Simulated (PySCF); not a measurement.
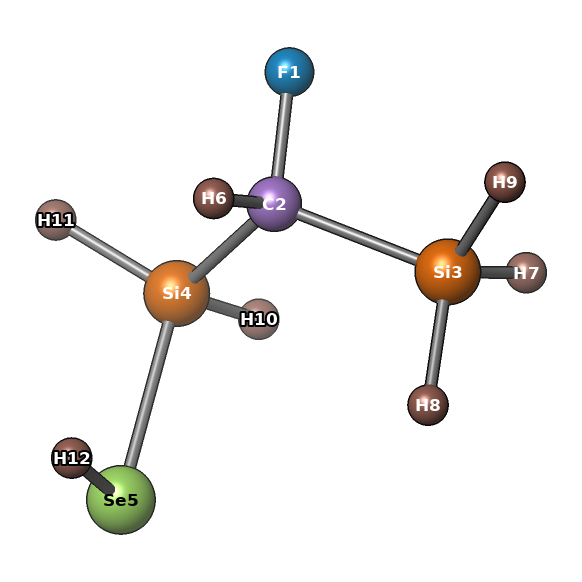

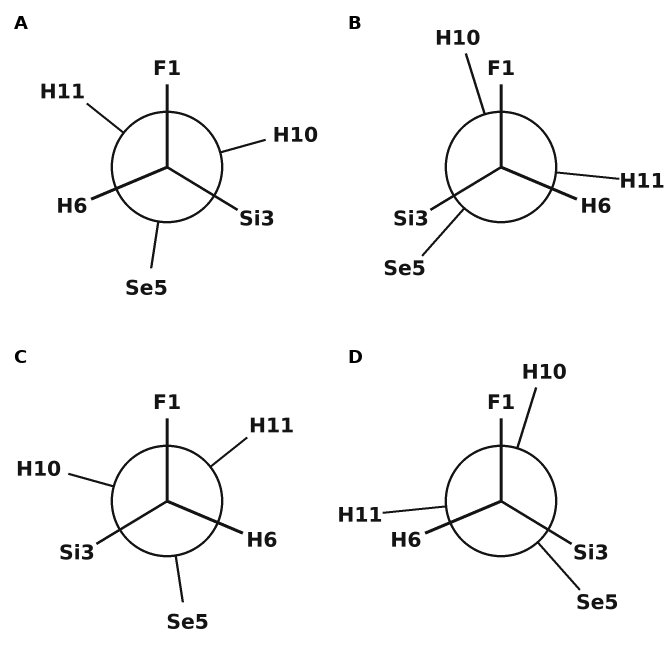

Depth is shown by fading: the farther an atom, the more it takes the colour of the background. Bonds that would overlap in a projection are set slightly apart. The geometry was computed by an optimisation with GFN2-xTB. No frequency run is at hand to confirm it as a minimum.

Q: Which Newman projection shows the view along C2–Si4, with C2 in front?

A: A. The torsion angle Si3–C2–Si4–Se5 is 68°, synclinal (gauche).

Time and hardware: the TDDFT PBE0/def2-SVPD run behind this (12 atoms in its input) needed 35 s of wall time on one thread of Intel Xeon at 2.7 GHz, with a peak memory of 0.73 GiB. The host was shared, so the time is rough.
